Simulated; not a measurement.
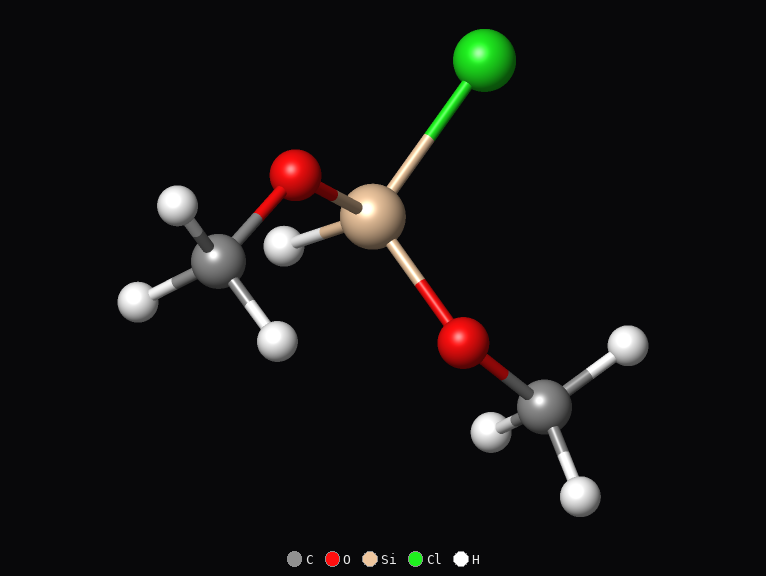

Source: calculation with the program.

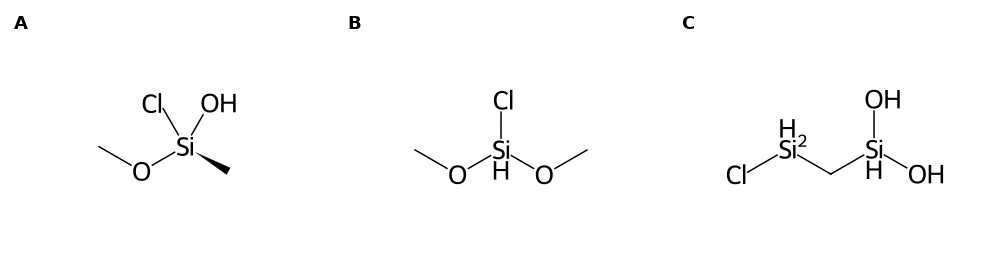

> The first picture shows one of the molecules drawn in the second. Which?

B, `CO[SiH](Cl)OC`.

Timing: 3 timed runs behind this (inputs of 13 atoms) needed 27 to 44 s of wall time each, on one NVIDIA H100 GPU, with 2 threads of AMD EPYC 7R13. The hosts and some GPUs were shared, and the program was a development build.
